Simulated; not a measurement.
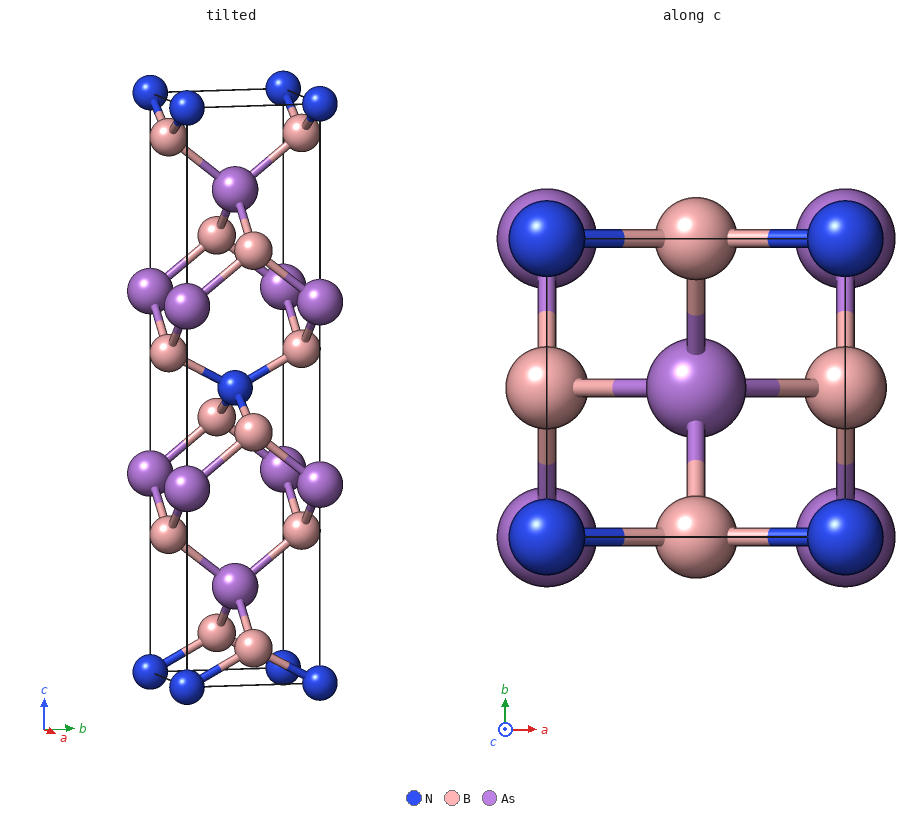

The structure above is drawn in ball-and-stick style and viewed slightly off an axis and along the c axis. The wireframe shows the conventional unit cell.

B3As2N, space group I-4m2 (No. 119), a = 3.141 Å, b = 3.141 Å, c = 13.282 Å, α = 90.00°, β = 90.00°, γ = 90.00°. The cell started as a structure type filled with these elements by a generator (whether the compound takes this form wasn't checked). Earlier steps of the study, as a rule a relaxation of our own, may have changed the cell and positions, so they can lie some per cent off the listed ones. A calculation with the program used it as input.

This one geometry was computed with an electronic-structure code (DFT, plane waves, PAW) at five levels of theory: HSE06, PBE, PBE0, r2SCAN and PBE with spin-orbit coupling. It was relaxed beforehand with r2SCAN.

Which level gives the highest pressure at this volume, and what does that say about its equilibrium volume?

Highest: PBE (2.4 GPa) and PBE with spin-orbit coupling (2.4 GPa), which points to the largest equilibrium volume. Lowest, with the smallest volume: HSE06 (-1.9 GPa) and PBE0 (-1.9 GPa). Levels within 0.5 GPa of each other can't be told apart.

How does the band gap change with the level of theory?

PBE with spin-orbit coupling: a gap of 0.10 eV, direct; PBE: a gap of 0.18 eV, direct; r2SCAN: a gap of 0.38 eV, direct; HSE06: a gap of 0.92 eV, direct; PBE0: a gap of 1.61 eV, direct.

Collect the results in a table.

| level | cutoff (eV) | k-mesh of the run's cell | gap (eV) | pressure (GPa) |
| --- | --- | --- | --- | --- |
| HSE06 | 420 | 6×6×6 | 0.92 | -1.9 |
| PBE | 420 | 12×12×12 | 0.18 | 2.4 |
| PBE0 | 420 | 6×6×6 | 1.61 | -1.9 |
| r2SCAN | 500 | 12×12×12 | 0.38 | 0.0 |
| PBE with spin-orbit coupling | 420 | 12×12×12 | 0.10 | 2.4 |

Gaps are taken on the k-mesh, the band path or extra points of each run.

Run times: 5 timed runs behind this (inputs of 6 atoms) took 8.4 s to 2.2 min of wall time each (median 52 s), on 4 threads of Arm Neoverse V2. Of these: PBE band structure, 8.4 s; r2SCAN single point, 16 s; HSE06 single point, 2.1 min; PBE0 single point, 2.2 min. Launch command: `dft run input.yaml --threads 4 --pin off --max-ram 6451MiB --backend cpu --events-out ev --progress --plain --runs-dir out`. This isn't a like-for-like benchmark. The hosts were shared, so the times are rough. The program was a development build.
